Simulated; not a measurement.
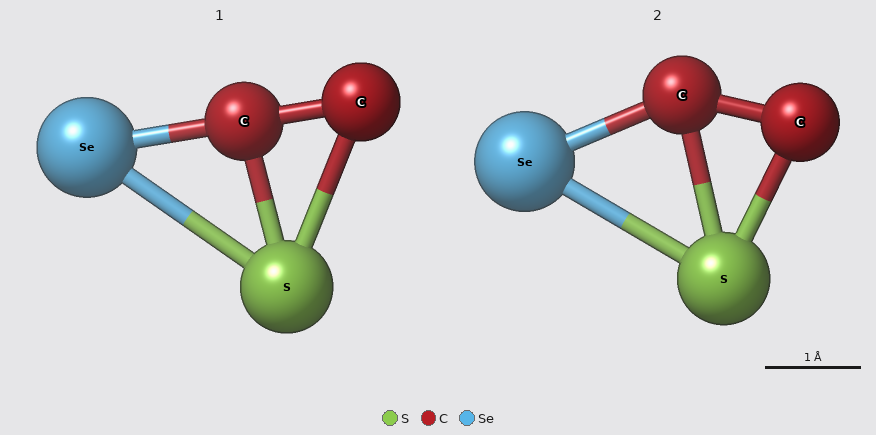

Two geometries of C2SeS, drawn at one scale. One is the start of a relaxation, the other its converged end. Style: ball-and-stick. Shown at a tilt.

Level of theory: RKS PBE-D4/def2-SVP. Set-up: force threshold 0.03 eV/Å; at most 250 steps.

> Which geometry has the lower energy?

Structure 2 is the relaxed one. The atom that moves furthest after the best rigid fit is a C atom (0.28 Å). Largest moves by element: C 0.28 Å, Se 0.15 Å, S 0.09 Å. Among the contacts that change: C–S 2.119 → 1.853 Å, C–S 1.800 → 1.982 Å, S–Se 2.580 → 2.448 Å, C–Se 1.709 → 1.836 Å. Among the angles between lasting bonds that change: C–C–Se 180.0° → 144.6°, S–C–C 85.4° → 65.0°, S–C–C 57.8° → 75.8°. Over 8 accepted moves (9 points after the start) the energy falls by 58.5 kJ/mol. Largest force component: 2.6 eV/Å at the start, 0.0076 eV/Å at the end. The line search rejected the trial step at point 5 of the run, counted from 0.

Time and hardware: the run behind this (4 atoms in its input) took 13 s (wall time) on 2 threads of Arm Neoverse V2. Launch command: `dft run in.yaml --threads 2 --pin off --events-out ev --progress --plain --max-ram 4352MiB`. The host was shared, and the program was a development build.
